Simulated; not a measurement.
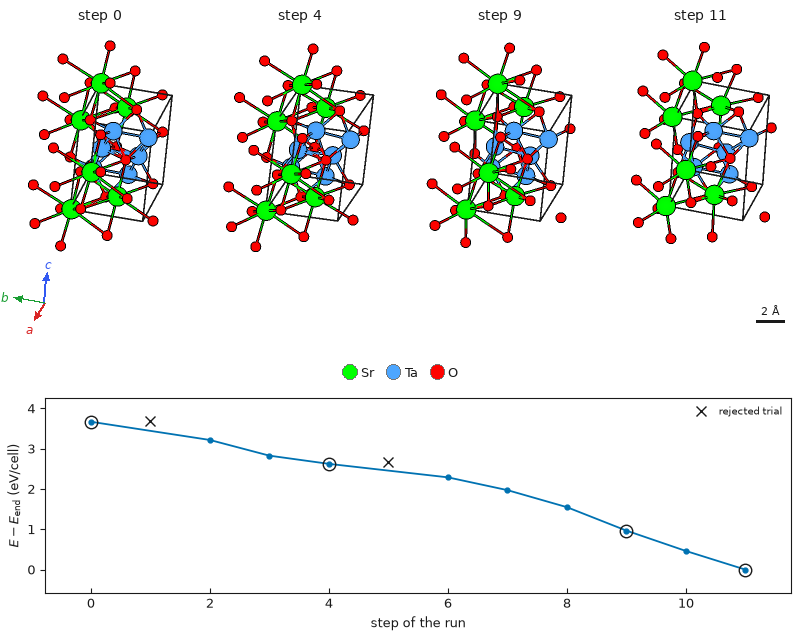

Frames of a relaxation of solid SrTa2O2 (a generated structure, set up in P1) (coarse preliminary run), marked on the history of the run. A ball-and-stick model of the cell of the calculation, seen from a free direction.

Theory: DFT PBE, scalar-relativistic, plane waves, PAW. (plane-wave cutoff 420 eV; k-point mesh 4 × 4 × 4; occupations gaussian; smearing width 0.2 eV; no spin polarisation; cell and atoms relaxed; force threshold 0.025 eV/Å; at most 60 steps)

Q: What happens along the run?

A: The run was cut off at its time limit before the relaxation converged, so the last structure is only a point on the way. After 9 accepted moves (11 points after the start) the energy has fallen by 3.669 eV per cell of the calculation. The largest force component goes from 1.8 to 2 eV/Å. The pressure goes from 1.82 to 0.14 GPa. The line search rejected the trial steps at points 1, 5 of the run, counted from 0. The atom that moves furthest relative to the cell is an O atom (0.93 Å along [−1 −1 0]). By element the largest moves are O 0.93 Å, Ta 0.78 Å, Sr 0.30 Å. Cell: a 5.200 → 5.157 Å (−0.8 %), b 5.344 → 5.461 Å (+2.2 %), c 6.502 → 6.504 Å (0.0 %), α 88.7° → 85.3°, β 112.2° → 110.9°, γ 88.4° → 88.2°. Volume +1.8 %. Among the contacts that change: O–Ta 2.438 → 3.714 Å, O–Ta 2.449 → 3.649 Å, O–Ta 2.446 → 3.542 Å, O–Sr 3.104 → 4.004 Å. New near contacts form: Ta–Ta (3.56 → 2.83 Å). Near contacts open: O–Ta (2.32 → 3.19 Å). Among the angles between lasting bonds that change: O–Ta–O 114.7° → 174.6°, O–Ta–O 115.2° → 169.7°, Ta–Ta–Ta 179.4° → 136.7°. The space group stays P1 (No. 1). From step 0 to 4: a Ta atom moves most (0.35 Å), volume +0.2 %, energy −1.045 eV per cell of the calculation. From step 4 to 9: an O atom moves most (0.56 Å), volume +1.3 %, energy −1.656 eV per cell of the calculation. From step 9 to 11: a Ta atom moves most (0.39 Å), volume +0.3 %, energy −0.968 eV per cell of the calculation.

| step | E − E(0), meV/atom | largest force component, eV/Å | pressure, GPa | volume, Å³/atom | note |
| --- | --- | --- | --- | --- | --- |
| 0 | 0.00 | 1.7935 | 1.82 | 16.714 |  |
| 1 | 0.72 | 3.3270 | 2.08 | 16.593 | rejected |
| 2 | -45.21 | 0.7824 | 0.83 | 16.740 |  |
| 3 | -84.14 | 0.9822 | 0.24 | 16.750 |  |
| 4 | -104.50 | 1.4736 | 0.57 | 16.752 |  |
| 5 | -101.04 | 2.2567 | 3.35 | 16.773 | rejected |
| 6 | -137.96 | 1.5407 | 0.50 | 16.808 |  |
| 7 | -169.69 | 1.6355 | 0.27 | 16.848 |  |
| 8 | -211.95 | 1.2993 | 0.23 | 16.887 |  |
| 9 | -270.15 | 1.1127 | 0.54 | 16.976 |  |
| 10 | -320.69 | 1.2252 | 0.58 | 17.036 |  |
| 11 | -366.94 | 2.0266 | 0.14 | 17.018 |  |

Cost: the PBE cell relaxation behind this (10 atoms in its input) was stopped at its time limit after 9.6 min of wall time on one thread of Intel Xeon at 2.7 GHz, with a peak memory of 0.57 GiB. Command: `dft run input.yaml --threads 1 --pin off --max-ram 2560MiB --backend cpu --events-out ev --progress --plain --runs-dir out`. The host was shared, and the program was a development build.
